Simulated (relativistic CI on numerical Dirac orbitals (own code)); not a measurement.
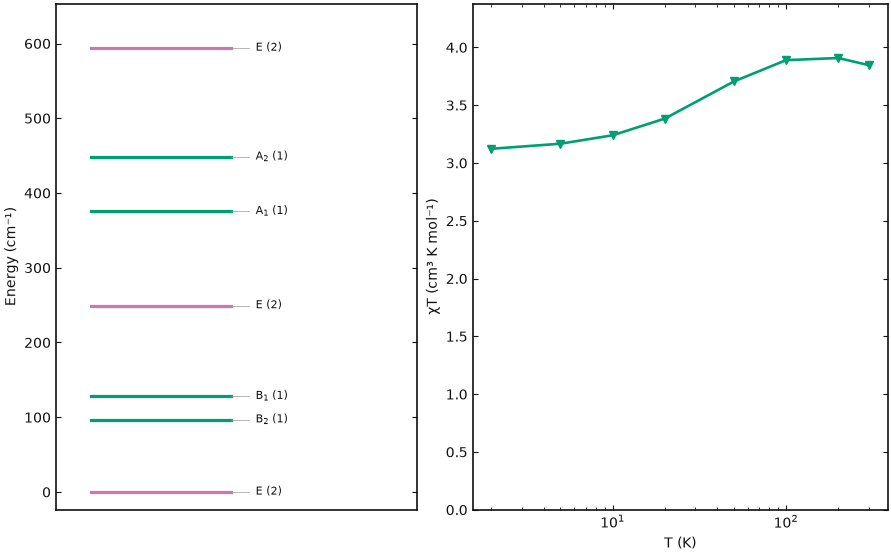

Co³⁺ (3d⁶) in a field of D4h symmetry with 10Dq = 13,750, Ds = 1,170, Dt = 170 cm⁻¹. Labels give the double-group representation and, in brackets, the degeneracy; the lowest 7 of 160 levels are drawn. Method of calculation: Dirac CI, KLI exchange-only orbitals, Breit term, model QED, valence Slater integrals scaled by 0.9. One open-shell configuration in a parametric field without covalency; powder susceptibility by Van Vleck's formula.

> What are the ground level and the first gap?

The free ion's lowest level is ⁵D₄. The ground level is E, a doublet, with total spin S = 2.00 (from expectation values). The next level lies at 97 cm⁻¹ (B₂). The field lowers the ground state by 5,700 cm⁻¹ against the free ion. χT is 3.12 cm³ K mol⁻¹ at 2 K, 3.71 at 50 K and 3.85 at 300 K, an effective moment of 5.55 μB at room temperature.
